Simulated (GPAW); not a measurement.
**Excited-state calculation, with input and output: ZnHBr**

- system: ZnHBr, SMILES [ZnH][Br]
- method: DELTA-SCF (HCTH407)/sz(dzp), UKS, scalar-relativistic datasets (GPAW 26.7.0)

The geometry comes from this level: PBE0-D4/def2-TZVP.

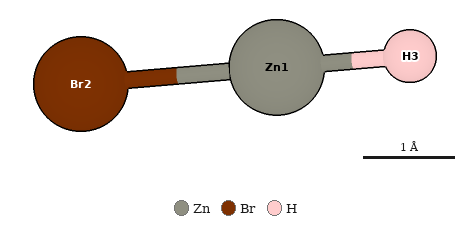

The structure as given in the input (ball-and-stick view, seen at a tilt; atoms are numbered from 1 in the order of the input). Sticks mark near contacts. Bond lengths as drawn: Br–Zn 2.24 Å and H–Zn 1.52 Å.

**The input (calc.py)**
```python
from ase.io import read
from gpaw import GPAW, setup_paths
from gpaw.atom.configurations import parameters
from gpaw.atom.generator import Generator
from gpaw.directmin.tools import excite
from gpaw.mom import prepare_mom_calculation

# Atomic positions
molecule = read('BrHZn.xyz')
molecule.center(vacuum=4.5)

# Generate the setups first
for symbol in ['Br', 'H', 'Zn']:
    Generator(symbol, xcname='HCTH407', scalarrel=True, nofiles=True, txt=None).run(**parameters[symbol])
setup_paths.insert(0, '.')

# GPAW settings
calc = GPAW(mode='lcao',
            symmetry='off',
            occupations={'name': 'fixed-uniform'},
            maxiter=100,
            h=0.18,
            xc='HCTH407',
            spinpol=True,
            poissonsolver={'name': 'MomentCorrectionPoissonSolver', 'poissonsolver': 'fast', 'moment_corrections': 4},
            basis='sz(dzp)',
            nbands='nao',
            txt='-')
molecule.calc = calc
e0 = molecule.get_potential_energy()
calc.write('gs.gpw', mode='all')

# Delta-SCF with the maximum overlap method
gaps = {}
for name, spins in [('mixed', (0, 0)), ('triplet', (0, 1))]:
    calc = GPAW('gs.gpw', txt=f'{name}.txt')
    molecule = calc.get_atoms()
    f_sn = excite(calc, 0, 0, spin=spins)
    prepare_mom_calculation(calc, molecule, f_sn)
    gaps[name] = molecule.get_potential_energy() - e0
    print(f'{name:8} {gaps[name]:.3f} eV')
singlet = 2 * gaps['mixed'] - gaps['triplet']
print(f'Spin-purified singlet: {singlet:.3f} eV')
```

**File BrHZn.xyz**
```
3

Zn    -0.193800    -0.111300    -0.118200
Br     1.589400     0.729900     0.948500
H     -1.406500    -0.683300    -0.843500
```

Launch command:
```bash
python3 -u calc.py | tee calc.out
```

**Output**
```
__  _  _
 | _ |_)|_||  |
 |__||  | ||/\| - 26.7.0

units:  Angstrom and eV
cores:  1
OpenMP: False

Versions:
  Python: 3.12.14
  ASE:    3.29.0
  Numpy:  2.5.5
  Scipy:  1.18.1
  Libxc:  7.0.0

        _gpaw.cpython-312-aarch64-linux-gnu.so

Input parameters:
  mode=LCAO(),
  basis={'default': 'sz(dzp)'},
  h=0.18,
  maxiter=100,
  nbands='nao',
  occupations=Occupations(name='fixed-uniform'),
  poissonsolver=PoissonSolver(name='MomentCorrectionPoissonSolver', poissonsolver='fast', moment_corrections=4),
  spinpol=True,
  symmetry=Symmetry(point_group=False, time_reversal=False),
  xc=XC(name='HCTH407')
       .----------------------------.
      /|                            |
     / |                            |
    /  |                            |
   /   |                            |
  /    |                            |
 *     |                            |
 |     |                            |
 |     |               Br           |
 |     |                            |
 |     |          Zn                |
 |     |      H                     |
 |     |                            |
 |     .----------------------------.
 |    /                            /
 |   /                            /
 |  /                            /
 | /                            /
 |/                            /
 *----------------------------*

Atoms  # Å, Bohr magnetons
|   | symbol |        x |        y |        z |    initial magnetic moments |
|---|--------|----------|----------|----------|-----------------------------|
| 0 |     Zn | 5.712700 | 5.072000 | 5.225300 | ( 0.0000,  0.0000,  0.0000) |
| 1 |     Br | 7.495900 | 5.913200 | 6.292000 | ( 0.0000,  0.0000,  0.0000) |
| 2 |      H | 4.500000 | 4.500000 | 4.500000 | ( 0.0000,  0.0000,  0.0000) |

Unit cell  # Å
| periodic |         x |         y |         z |   lengths |    angles |
|----------|-----------|-----------|-----------|-----------|-----------|
|       no | 11.995900 |  0.000000 |  0.000000 | 11.995900 | 90.000000 |
|       no |  0.000000 | 10.413200 |  0.000000 | 10.413200 | 90.000000 |
|       no |  0.000000 |  0.000000 | 10.792000 | 10.792000 | 90.000000 |

Number of symmetries: 1
Symmetry operations  # r_c * U_cc + t_c -> r_c
|   | kind |            matrix            |
|---|------|------------------------------|
| 0 |  E   |  1, 0, 0,  0, 1, 0,  0, 0, 1 |

BZ-sampling:
  Number of BZ points: 1
  Number of IBZ points: 1

  Monkhorst-Pack size: [1, 1, 1]
  Monkhorst-Pack shift: [0, 0, 0]

K-points  # in reciprocal-cell coordinates
|   |                                coordinates |     weight |
|---|--------------------------------------------|------------|
| 0 | (  0.00000000,   0.00000000,   0.00000000) | 1.00000000 |

basis functions: 14
Spin-components: 2 (collinear spins)
Bands:           14
Projectors:      14
Spin-degeneracy: 1
Datatype:        <class 'float'>

  Storage: CPU
  Wave functions: 3_136 bytes (3_136 per core)

Parallelization:
  kpt:    1
  domain: 1
  band:   1

Density:
  Valence electrons: 20.0
  Components: 2
  Grid points: [68 56 60]
  Charge: 0.0  # |e|

Potential:
  Grid points: [68 56 60]

species:
  Zn:
    name:    Zinc
    Z:       30.0
    valence: 12
    core:    18
    charge:  0.0  # [|e|]
    file:    Zn.HCTH407
    compensation charges:
      type: gauss
      rc: 0.37  # [Å]
      lmax: 2
    cutoffs:
      filter: 2.14  # [Å]
      core: 2.23  # [Å]
    projectors
    | kind |    occ | energy [eV] | rcut [Å] |
    |------|--------|-------------|----------|
    |   4s |  2.000 |      -5.975 |    1.286 |
    |   4p |  0.000 |      -1.257 |    1.270 |
    |   3d | 10.000 |     -10.743 |    1.180 |
    |    s |        |      21.236 |    1.286 |
    |    p |        |      25.954 |    1.270 |
    |    d |        |      16.469 |    1.180 |

    LCAO basis set for Zn:
      Name: sz(dzp)
      File: Zn.dzp.basis.gz
      Number of radial functions: 3
      Number of spherical harmonics: 9
        l=0, rc=8.1562 Bohr: 4s-sz confined orbital
        l=1, rc=12.4062 Bohr: 4p-sz confined orbital
        l=2, rc=4.3594 Bohr: 3d-sz confined orbital
      Number of RI-basis functions 0

  Br:
    name:    Bromine
    Z:       35.0
    valence: 7
    core:    28
    charge:  0.0  # [|e|]
    file:    Br.HCTH407
    compensation charges:
      type: gauss
      rc: 0.35  # [Å]
      lmax: 2
    cutoffs:
      filter: 1.98  # [Å]
      core: 2.38  # [Å]
    projectors
    | kind |    occ | energy [eV] | rcut [Å] |
    |------|--------|-------------|----------|
    |   4s |  2.000 |     -20.351 |    1.111 |
    |   4p |  5.000 |      -8.039 |    1.111 |
    |    s |        |       6.860 |    1.111 |
    |    p |        |      19.172 |    1.111 |
    |    d |        |       0.000 |    1.111 |

    LCAO basis set for Br:
      Name: sz(dzp)
      File: Br.dzp.basis.gz
      Number of radial functions: 2
      Number of spherical harmonics: 4
        l=0, rc=5.3594 Bohr: 4s-sz confined orbital
        l=1, rc=6.8125 Bohr: 4p-sz confined orbital
      Number of RI-basis functions 0

  H:
    name:    Hydrogen
    Z:       1.0
    valence: 1
    core:    0
    charge:  0.0  # [|e|]
    file:    H.HCTH407
    compensation charges:
      type: gauss
      rc: 0.15  # [Å]
      lmax: 2
    cutoffs:
      filter: 0.85  # [Å]
      core: 0.53  # [Å]
    projectors
    | kind |    occ | energy [eV] | rcut [Å] |
    |------|--------|-------------|----------|
    |   1s |  1.000 |      -6.756 |    0.476 |
    |    s |        |      20.455 |    0.476 |
    |    p |        |       0.000 |    0.476 |

    LCAO basis set for H:
      Name: sz(dzp)
      File: H.dzp.basis.gz
      Number of radial functions: 1
      Number of spherical harmonics: 1
        l=0, rc=6.4219 Bohr: 1s-sz confined orbital
      Number of RI-basis functions 0

Reference energy: -119855.614729  # eV

eigensolver:
  <gpaw.new.lcao.eigensolver.LCAOEigensolver object at 0xfe99cc3baf90>
density mixing:
  MSR1-Mixer
  Pratt-step length: 0.05
  Maximum mixing coefficient: 0.75
  Old densities: 10
  SVD Regularization: 0.005
  Good broyden scale: 1.0
  Trust region scale: 1.0
  Backstep threshold: 4.0
  History deletion threshold: 6.0
  Fourier metric: weight=20.0, sigma=0.015

occupation numbers:
  Fixed-uniform occupations:
  [[1. 1. 1. 1. 1. 1. 1. 1. 1. 1. 0. 0. 0. 0.]
   [1. 1. 1. 1. 1. 1. 1. 1. 1. 1. 0. 0. 0. 0.]]

FastPoissonSolver using
    Stencil: 6*3+1=19 point O(h^6) finite-difference Laplacian
    FFT axes: []
    FST axes: [np.int64(1), np.int64(2), np.int64(0)]

    1 moment corrections:
      [center] range(0, 4)
xc functional:
  name: HCTH407 with 2 nearest neighbor stencil
interpolation: tri-quintic # 5. degree polynomial

       .----------------------------.
      /|                            |
     / |                            |
    /  |                            |
   /   |                            |
  /    |                            |
 *     |                            |
 |     |                            |
 |     |               Br           |
 |     |                            |
 |     |          Zn                |
 |     |      H                     |
 |     |                            |
 |     .----------------------------.
 |    /                            /
 |   /                            /
 |  /                            /
 | /                            /
 |/                            /
 *----------------------------*

Atoms  # Å, Bohr magnetons
|   | symbol |        x |        y |        z |    initial magnetic moments |
|---|--------|----------|----------|----------|-----------------------------|
| 0 |     Zn | 5.712700 | 5.072000 | 5.225300 | ( 0.0000,  0.0000,  0.0000) |
| 1 |     Br | 7.495900 | 5.913200 | 6.292000 | ( 0.0000,  0.0000,  0.0000) |
| 2 |      H | 4.500000 | 4.500000 | 4.500000 | ( 0.0000,  0.0000,  0.0000) |

Unit cell  # Å
| periodic |         x |         y |         z |   lengths |    angles |
|----------|-----------|-----------|-----------|-----------|-----------|
|       no | 11.995900 |  0.000000 |  0.000000 | 11.995900 | 90.000000 |
|       no |  0.000000 | 10.413200 |  0.000000 | 10.413200 | 90.000000 |
|       no |  0.000000 |  0.000000 | 10.792000 | 10.792000 | 90.000000 |

Number of symmetries: 1
Symmetry operations  # r_c * U_cc + t_c -> r_c
|   | kind |            matrix            |
|---|------|------------------------------|
| 0 |  E   |  1, 0, 0,  0, 1, 0,  0, 0, 1 |

BZ-sampling:
  Number of BZ points: 1
  Number of IBZ points: 1

  Monkhorst-Pack size: [1, 1, 1]
  Monkhorst-Pack shift: [0, 0, 0]

K-points  # in reciprocal-cell coordinates
|   |                                coordinates |     weight |
|---|--------------------------------------------|------------|
| 0 | (  0.00000000,   0.00000000,   0.00000000) | 1.00000000 |

basis functions: 14
Spin-components: 2 (collinear spins)
Bands:           14
Projectors:      14
Spin-degeneracy: 1
Datatype:        <class 'float'>

  Storage: CPU
  Wave functions: 3_136 bytes (3_136 per core)

Parallelization:
  kpt:    1
  domain: 1
  band:   1

Density:
  Valence electrons: 20.0
  Components: 2
  Grid points: [68 56 60]
  Charge: 0.0  # |e|

Potential:
  Grid points: [68 56 60]

species:
  Zn:
    name:    Zinc
    Z:       30.0
    valence: 12
    core:    18
    charge:  0.0  # [|e|]
    file:    Zn.HCTH407
    compensation charges:
      type: gauss
      rc: 0.37  # [Å]
      lmax: 2
    cutoffs:
      filter: 2.14  # [Å]
      core: 2.23  # [Å]
    projectors
    | kind |    occ | energy [eV] | rcut [Å] |
    |------|--------|-------------|----------|
    |   4s |  2.000 |      -5.975 |    1.286 |
    |   4p |  0.000 |      -1.257 |    1.270 |
    |   3d | 10.000 |     -10.743 |    1.180 |
    |    s |        |      21.236 |    1.286 |
    |    p |        |      25.954 |    1.270 |
    |    d |        |      16.469 |    1.180 |

    LCAO basis set for Zn:
      Name: sz(dzp)
      File: Zn.dzp.basis.gz
      Number of radial functions: 3
      Number of spherical harmonics: 9
        l=0, rc=8.1562 Bohr: 4s-sz confined orbital
        l=1, rc=12.4062 Bohr: 4p-sz confined orbital
        l=2, rc=4.3594 Bohr: 3d-sz confined orbital
      Number of RI-basis functions 0

  Br:
    name:    Bromine
    Z:       35.0
    valence: 7
    core:    28
    charge:  0.0  # [|e|]
    file:    Br.HCTH407
    compensation charges:
      type: gauss
      rc: 0.35  # [Å]
      lmax: 2
    cutoffs:
      filter: 1.98  # [Å]
      core: 2.38  # [Å]
    projectors
    | kind |    occ | energy [eV] | rcut [Å] |
    |------|--------|-------------|----------|
    |   4s |  2.000 |     -20.351 |    1.111 |
    |   4p |  5.000 |      -8.039 |    1.111 |
    |    s |        |       6.860 |    1.111 |
    |    p |        |      19.172 |    1.111 |
    |    d |        |       0.000 |    1.111 |

    LCAO basis set for Br:
      Name: sz(dzp)
      File: Br.dzp.basis.gz
      Number of radial functions: 2
      Number of spherical harmonics: 4
        l=0, rc=5.3594 Bohr: 4s-sz confined orbital
        l=1, rc=6.8125 Bohr: 4p-sz confined orbital
      Number of RI-basis functions 0

  H:
    name:    Hydrogen
    Z:       1.0
    valence: 1
    core:    0
    charge:  0.0  # [|e|]
    file:    H.HCTH407
    compensation charges:
      type: gauss
      rc: 0.15  # [Å]
      lmax: 2
    cutoffs:
      filter: 0.85  # [Å]
      core: 0.53  # [Å]
    projectors
    | kind |    occ | energy [eV] | rcut [Å] |
    |------|--------|-------------|----------|
    |   1s |  1.000 |      -6.756 |    0.476 |
    |    s |        |      20.455 |    0.476 |
    |    p |        |       0.000 |    0.476 |

    LCAO basis set for H:
      Name: sz(dzp)
      File: H.dzp.basis.gz
      Number of radial functions: 1
      Number of spherical harmonics: 1
        l=0, rc=6.4219 Bohr: 1s-sz confined orbital
      Number of RI-basis functions 0

Reference energy: -119855.614729  # eV

eigensolver:
  <gpaw.new.lcao.eigensolver.LCAOEigensolver object at 0xfe99cc23af90>
density mixing:
  MSR1-Mixer
  Pratt-step length: 0.05
  Maximum mixing coefficient: 0.75
  Old densities: 10
  SVD Regularization: 0.005
  Good broyden scale: 1.0
  Trust region scale: 1.0
  Backstep threshold: 4.0
  History deletion threshold: 6.0
  Fourier metric: weight=20.0, sigma=0.015

occupation numbers:
  Fixed-uniform occupations:
  [[1. 1. 1. 1. 1. 1. 1. 1. 1. 1. 0. 0. 0. 0.]
   [1. 1. 1. 1. 1. 1. 1. 1. 1. 1. 0. 0. 0. 0.]]

FastPoissonSolver using
    Stencil: 6*3+1=19 point O(h^6) finite-difference Laplacian
    FFT axes: []
    FST axes: [np.int64(1), np.int64(2), np.int64(0)]

    1 moment corrections:
      [center] range(0, 4)
xc functional:
  name: HCTH407 with 2 nearest neighbor stencil
interpolation: tri-quintic # 5. degree polynomial

Initialization done in: 11.695 s

convergence criteria:
- Maximum [total energy] change in last 3 cyles: 0.0005 eV / valence electron
- Maximum integral of absolute [dens]ity change: 0.0001 electrons / valence electron
- Maximum integral of absolute [eigenst]ate change: 4e-08 eV^2 / valence electron
maximum number of iterations: 100

SCF iterations
|iter     |     time |      energy | eigst |  dens |  magmom |
|---------|----------|-------------|-------|-------|---------|
|iter:   1| 00:00:11 |   -3.990763 |      c|       |  +0.0000|
|iter:   2| 00:00:13 |   -3.882510 |      c| -1.09 |  -0.0000|
|iter:   3| 00:00:15 |   -3.269895 |      c| -1.12 |  -0.0000|
|iter:   4| 00:00:16 |   -3.259882 |      c| -1.79 |  -0.0000|
|iter:   5| 00:00:18 |   -3.258953 |      c| -2.26 |  -0.0000|
|iter:   6| 00:00:19 |   -3.258939c|      c| -3.15 |  -0.0000|
|iter:   7| 00:00:21 |   -3.258937c|      c| -3.82 |  -0.0000|
|iter:   8| 00:00:23 |   -3.258937c|      c| -4.51c|  -0.0000|

Converged in 8 steps
SCF loop duration: 11.254 s (1.407 s/step)
Energy contributions relative to reference atoms: (reference = -119855.614729)

Energy contributions:
  Kinetic:          42.073052
  Coulomb:         -36.733150
  Zero:             -0.022250
  External:          0.000000
  Xc:               -8.576589
  Entropy:           0.000000
  Spinorbit:         0.000000
  ----------------------------
  Free energy:      -3.258937
  Extrapolated:     -3.258937

dipole moment: (-0.120705, -0.057063, -0.072354)  # |e|*Ang

Total magnetic moment: (0.000000, 0.000000, -0.000000)

Local magnetic moments
|        x |        y |         z |
|----------|----------|-----------|
| 0.000000 | 0.000000 | -0.000000 |  # Zn   0
| 0.000000 | 0.000000 | -0.000000 |  # Br   1
| 0.000000 | 0.000000 | -0.000000 |  # H    2

Fermi level: -4.387
Eigenvalues  # (at kpt = [0.000, 0.000, 0.000])
| band index |      eig [eV] | occ [0-1] |      eig [eV] | occ [0-1] |
|------------|---------------|-----------|---------------|-----------|
|          0 |       -19.753 |     1.000 |       -19.753 |     1.000 |
|        ... |               |           |               |           |
|          2 |       -12.011 |     1.000 |       -12.011 |     1.000 |
|          3 |       -12.009 |     1.000 |       -12.009 |     1.000 |
|          4 |       -11.918 |     1.000 |       -11.918 |     1.000 |
|          5 |       -11.917 |     1.000 |       -11.917 |     1.000 |
|          6 |        -9.276 |     1.000 |        -9.276 |     1.000 |
|          7 |        -8.163 |     1.000 |        -8.163 |     1.000 |
|          8 |        -7.214 |     1.000 |        -7.214 |     1.000 |
|          9 |        -7.213 |     1.000 |        -7.213 |     1.000 |
|         10 |        -1.560 |     0.000 |        -1.560 |     0.000 |
|         11 |        -1.559 |     0.000 |        -1.559 |     0.000 |
|         12 |        -0.868 |     0.000 |        -0.868 |     0.000 |
|         13 |         4.872 |     0.000 |         4.872 |     0.000 |

Gap: 5.654 eV
Transition (v -> c):
  (s=1, k=0, n=9, [0.00, 0.00, 0.00]) -> (s=0, k=0, n=10, [0.00, 0.00, 0.00])
No difference between direct/indirect transitions
vacuum-level: 0.000  # V
# Writing to gs.gpw (mode='all')

timing:  # [seconds]
  Total: 24.854  # ━━━━━━━━━━━━━━━━━━━━━━━━━━━━━━━━━━━━━━━━━━━━━━━━━━━━━━━━━━
  Init:  11.695  # ━━━━━━━━━━━━━━━━━━━━━━━━━━━╸
  SCF:   11.254  # ━━━━━━━━━━━━━━━━━━━━━━━━━━╸

Max RSS: 1032.508  # MiB
mixed    6.859 eV
triplet  6.848 eV
Spin-purified singlet: 6.871 eV
```

**Results in brief**

| quantity | value |
| --- | --- |
| outcome | converged |
| hardware | 1 thread of Arm Neoverse V1, 24 GiB of memory available, shared host |
| wall time | 5.4 min |
| peak memory | 1.2 GiB |

**Notes**

Further notes kept with the run: datasets made with stock radii, not tested.
